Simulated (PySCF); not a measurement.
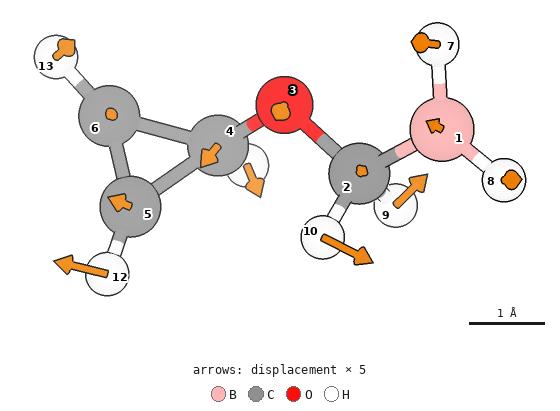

This is a relaxation of C4H7BO. The starting structure is drawn; orange arrows show the displacements, magnified 5 times. The two geometries are superimposed by the best rigid fit.

The picture is a ball-and-stick view, seen at a tilt.

The start comes from GFN2-xTB. Its atoms were then displaced at random by about 0.01 Å.

All numbers below come from PBE0-D3(BJ)/def2-SVP geometry optimisation, gas phase (PySCF 2.14.0, density-fitted response routines). 

> Atoms of which element are displaced furthest, and by how much?

Hydrogen: up to 0.17 Å, against 0.09 Å for carbon.

> What did the optimiser do to the structure, and how much energy did it gain?

The atom that moves furthest after the best rigid fit is an H atom (0.17 Å). By element the largest moves are H 0.17 Å, C 0.09 Å, O 0.08 Å, B 0.05 Å. Among the contacts that change: B–H 1.138 → 1.210 Å, C–C 1.518 → 1.473 Å, C–O 1.348 → 1.392 Å, B–C 1.591 → 1.551 Å. Among the angles between lasting bonds that change: C–C–H 116.9° → 120.8°, O–C–H 115.6° → 111.9°, C–B–H 118.9° → 122.3°. After 5 geometry steps the energy has fallen by 0.241 eV. Cost: 31 s on 1 thread of Arm Neoverse V1, with other jobs on the host.
